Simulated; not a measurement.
# Where the states of glassy 97GeO₂-3Na₂O (mol %) lie

Glassy 97GeO₂-3Na₂O (mol %). The cell has 93 atoms. It was melted and quenched with a classical force field, then relaxed with the functional used here. A PBE calculation by the program (a plane-wave cutoff of 420 eV and the Γ point alone). The curves show what each element contributes.

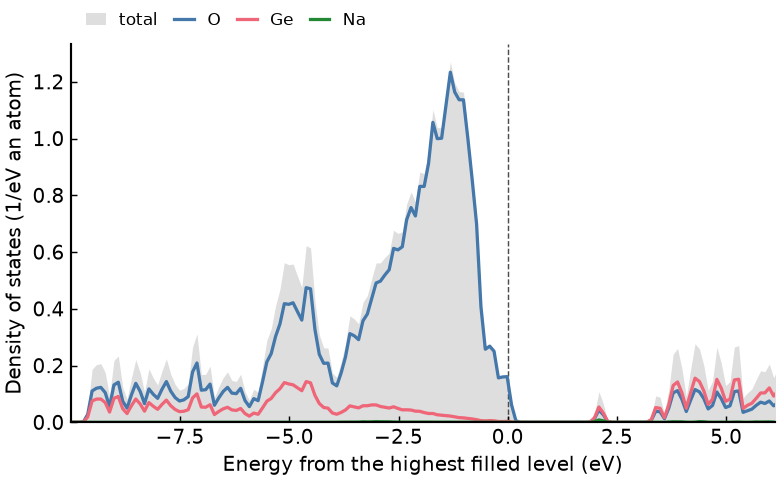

Filled and empty levels are 2.1 eV apart. Only the Γ point was run; other k-points may narrow this a little. The uppermost 1.5 eV of filled states are almost all O p. The lone peak at 2.1 eV is a single level: the Γ point catches only the bottom of that band, and more k-points would fill the empty stretch above it. PBE as a rule gives too small a gap. This cell is one sample of the disorder; single levels at the edges of the gap, and with them its width, differ from sample to sample.

Cost of the run (SCF and DOS, PBE, Na2Ge30O61, 93 atoms, k-mesh 1×1×1, cutoff 420 eV): 29 s of wall time on 4 threads of Arm Neoverse V2, shared host.
